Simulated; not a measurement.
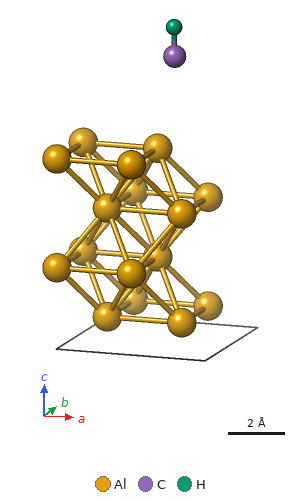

Starting frame of a dynamics run of CH on Al(100) (18 atoms in the cell). A ball-and-stick model of the simulation cell, with the vacuum cut short, seen slightly off an axis. Bonds to atoms that aren't drawn are left out.

Method: DFT PBEsol, scalar-relativistic, plane waves, PAW.

The input:
```yaml
accuracy: low
crystal:
  lattice:
    - [5.727565, 0.0, 0.0]
    - [0.0, 5.727565, 0.0]
    - [0.0, 0.0, 21.075]
  atoms:
    - { symbol: Al, position: [0.25, 0.25, 0.0474496] }
    - { symbol: Al, position: [0.75, 0.25, 0.0474496] }
    - { symbol: Al, position: [0.25, 0.75, 0.0474496] }
    - { symbol: Al, position: [0.75, 0.75, 0.0474496] }
    - { symbol: Al, position: [0.0, 0.0, 0.143535] }
    - { symbol: Al, position: [0.5, 0.0, 0.143535] }
    - { symbol: Al, position: [0.0, 0.5, 0.143535] }
    - { symbol: Al, position: [0.5, 0.5, 0.143535] }
    - { symbol: Al, position: [0.25, 0.25, 0.2396204] }
    - { symbol: Al, position: [0.75, 0.25, 0.2396204] }
    - { symbol: Al, position: [0.25, 0.75, 0.2396204] }
    - { symbol: Al, position: [0.75, 0.75, 0.2396204] }
    - { symbol: Al, position: [0.0, 0.0, 0.3357058] }
    - { symbol: Al, position: [0.5, 0.0, 0.3357058] }
    - { symbol: Al, position: [0.0, 0.5, 0.3357058] }
    - { symbol: Al, position: [0.5, 0.5, 0.3357058] }
    - { symbol: C, position: [0.6698151, 0.3426868, 0.5106808] }
    - { symbol: H, position: [0.6682753, 0.334094, 0.5628753] }
basis:
  ecutwfc: 420.0
kpoints:
  mp_grid: { grid: [3, 3, 1] }
hamiltonian:
  xc: pbesol
scf:
  occupations: { method: fermi_dirac, width: 0.15 }
  lower_state_search: "off"
md:
  timestep: 0.5
  n_steps: 120
  ensemble: nve
  initial_velocities: zero
  seed: 604545
  initial_site_velocities:
    - { site: 16, velocity: [0.004164, 0.0, -0.01144] }
    - { site: 17, velocity: [0.004164, 0.0, -0.01144] }
  constraints: [{ sites: [0, 1, 2, 3] }]
```

Command:
```bash
dft run input.yaml --threads 1 --pin off --max-ram 3072MiB --backend cpu --events-out ev --progress --plain --runs-dir out
```

Question: Predict how the run goes.

Answer: Over the second half the temperature averages 781 K (spread ±486 K). It is well above the start because potential energy is released as heat. The potential energy still changes at the end, so equilibrium isn't shown. The potential energy in the second half lies on average 72.9 meV per atom below the first frame. Root-mean-square distances from the starting positions over the second half, with the common drift of all atoms taken out: H 1.20 Å, C 1.10 Å, Al 0.05 Å. The run lasts only 60 fs, too short to tell vibration from diffusion. The total energy stays between −0.019 and 0.0094 meV per atom of its start. A straight-line fit has a slope that amounts to +0.0095 meV per atom over 60 fs (under 0.1 % of the mean kinetic energy), and the ripple about it is under 0.1 % of the kinetic energy's fluctuation. With a drift under 2 % and a ripple under 7 %, the integration is accurate.

Along the run (each row but the first and the last is the mean over the interval that it begins):

```tsv
time (fs)	potential energy (meV/atom)	T (K)
0.0	0.0	55
6.0	-3.5	90
12.0	-6.5	120
18.0	-10.5	160
24.0	-15.9	213
30.0	-23.5	289
36.0	-35.5	409
42.0	-55.7	609
48.0	-91.1	962
54.0	-149.1	1538
60.0	-190.0	1945
```

The paths of the atoms:

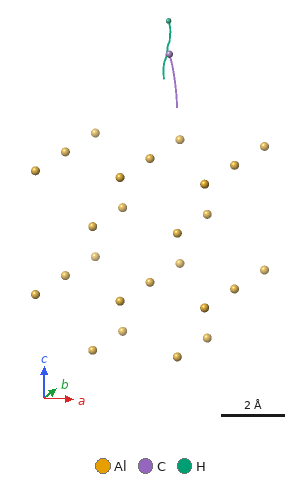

Limits of the set-up: the program's low-accuracy preset was used; the periodic images lie only 5.7 Å apart, so the values are limited by the cell's size.

Time and hardware: the PBEsol dynamics run behind this (18 atoms in its input) took 19 min of wall time on one thread of Arm Neoverse V1. The host was shared, and the program was a development build.
